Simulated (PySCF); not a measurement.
System: C4H10OS2Si.

```xyz
18

C     3.1851   -0.8750   -0.1503
O     1.8842   -0.6767   -0.6298
Si    0.8253    0.4558   -0.1962
S     0.6681    0.4373    1.9541
C    -0.7832   -0.1362   -1.0431
C    -1.9197    0.5828   -0.4456
C    -2.7453   -0.1531    0.5506
S    -2.2036    2.1522   -0.7897
H     3.5244   -1.8496   -0.4994
H     3.1991   -0.8506    0.9402
H     3.8492   -0.0973   -0.5305
H     1.1965    1.8103   -0.5830
H    -0.2734    1.3611    2.0527
H    -0.6814    0.1167   -2.0963
H    -0.8907   -1.2158   -0.9440
H    -3.2352   -1.0023    0.0721
H    -3.5020    0.4957    0.9845
H    -2.1063   -0.5487    1.3420
```

Geometry: GFN2-xTB.

Theory: PBE0/pcSseg-1, SCF density, gas phase, non-relativistic in PySCF 2.14.0.

> What will maps of the electron density and electron localisation function show?

C–C (1.47 Å): the density is about 1.8 e/Å³ at the midpoint; the ELF peaks at about 0.95 between the atoms; a covalent bond.
C–S (1.63 Å): ρ is about 1.6 e/Å³ halfway; the ELF peaks at about 0.90 between the atoms (localised, covalent bonding).

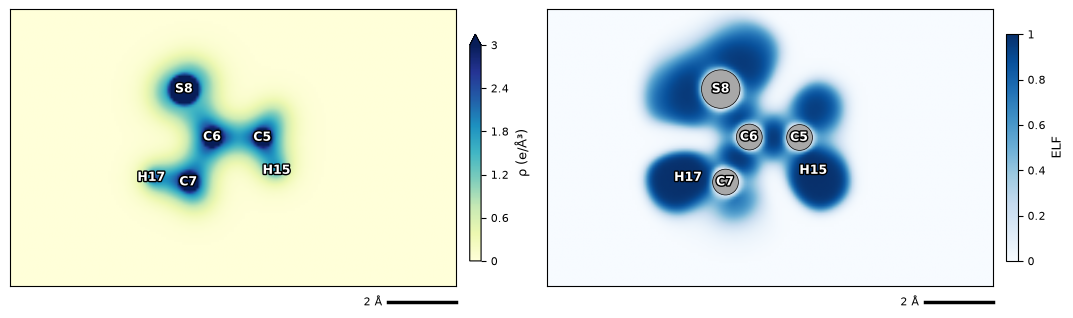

Computed electron density and electron localisation function on the plane of atoms C6, C7 and H17, in this order. Grey discs cover the atomic cores in the ELF map. 

Time and hardware: the PBE0/pcSseg-1 NMR shielding run behind this (18 atoms in its input) needed 53 s of wall time on one thread of Intel Xeon Platinum 8488C, with a peak memory of 0.93 GiB. The host was shared with other jobs, which can slow a run.
